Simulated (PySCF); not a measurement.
# C₄H₁₀OSi: what the fields show

Input file:

```
{"job": {"kind": "nmr", "xc": "PBE0", "basis": "pcSseg-1"}, "charge": 0, "multiplicity": 1}
C      2.328926     0.621631    -0.231756
C      1.170044    -0.030226     0.509994
C      0.161392    -0.659599    -0.432236
O      0.385000    -0.836258    -1.606205
C     -1.144124    -1.010347     0.197223
Si    -2.364868     0.440217    -0.079142
H      3.067866     1.002747     0.468957
H      2.803897    -0.102458    -0.888573
H      1.967591     1.444318    -0.843813
H      0.653210     0.695422     1.142150
H      1.543599    -0.825778     1.161734
H     -1.031199    -1.208197     1.261253
H     -1.556752    -1.892671    -0.290326
H     -1.860179     1.615040     0.638486
H     -2.479382     0.720456    -1.505470
H     -3.652620     0.034648     0.486312
```

Run with:

```sh
OMP_NUM_THREADS=1 python probes_run.py task.json out
```

Geometry: GFN2-xTB.

These are results of PBE0/pcSseg-1, SCF density, gas phase, non-relativistic (PySCF), not measurements.

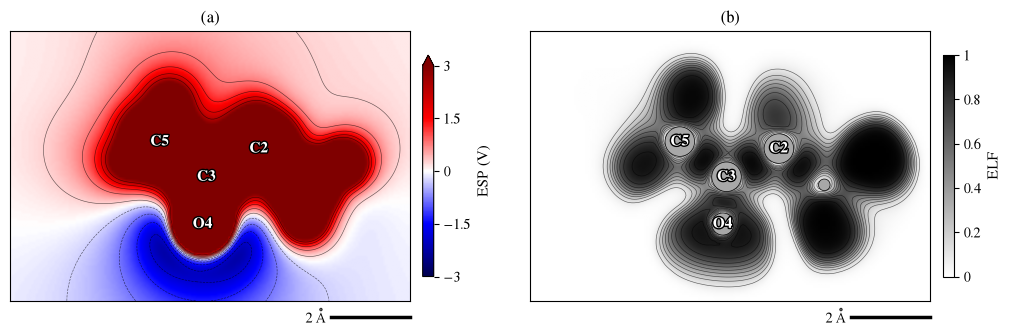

Figure 1. (a) electrostatic potential; (b) electron localisation function on the plane of atoms C2, C3 and C5. Grey discs cover the atomic cores in the ELF map.

Describe what can be read from this map.

The plane passes through C and O nuclei. C–O (1.21 Å): the ELF peaks at about 0.85 between the atoms (a multiple bond). C–C (1.49 Å): the ELF peaks at about 0.95 between the atoms; localised, covalent bonding. The ELF also peaks beside O4, away from the bonds: lone-pair regions. In this plane, outside the dense part of the molecule, the potential is most negative (−2.2 V) near O4.

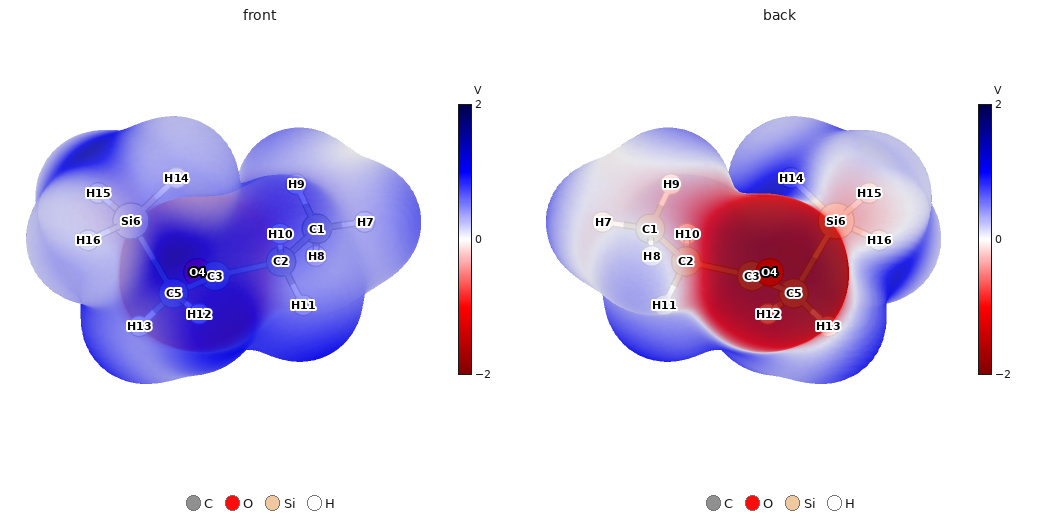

Figure 2. The molecular electrostatic potential painted on the density surface at 0.002 e/bohr³, seen from the front and from behind; red is negative and blue positive.

Where is the surface potential most negative and most positive?

The most negative region (about −1.8 V, or −42 kcal/mol for a unit charge) lies over O4, the most positive (about +1.3 V, or +30 kcal/mol for a unit charge) over Si6. O4 is a likely acceptor of a hydrogen bond.

Run time: the PBE0/pcSseg-1 NMR shielding run behind this (16 atoms in its input) needed 16 s on one thread of Intel Xeon 6975P-C, with a peak memory of 0.73 GiB. The host was shared, so the time is rough.
